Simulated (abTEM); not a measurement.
# Simulated microscope pictures of MgNi₃C along [001]

MgNi₃C in the cubic space group Pm3̄m, with a = 3.833 Å. Multislice simulation (abTEM) with 200 keV electrons focused to a probe of 21 mrad half-angle, through 38 Å of crystal along [001], averaged over 2 snapshots of vibrating atoms. The potential is that of free atoms plus the change by bonding from a PBE density from GPAW (a 550 eV cutoff and 6 × 6 × 6 k-points). The annular bright-field detector collects from 10 to 21 mrad.

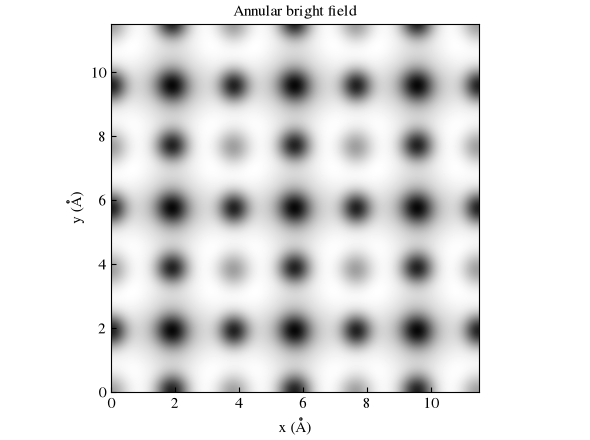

In the annular bright field atoms are dark: the Ni/C column lies about 40 % under the open gap, Ni about 35 % and Mg about 14 %. In the length of one repeat the Ni/C column holds two atoms and the Ni column one.

Measured cost: 19 s on 1 thread of Arm Neoverse V1, shared host (abTEM, STEM image, MgNi3C).
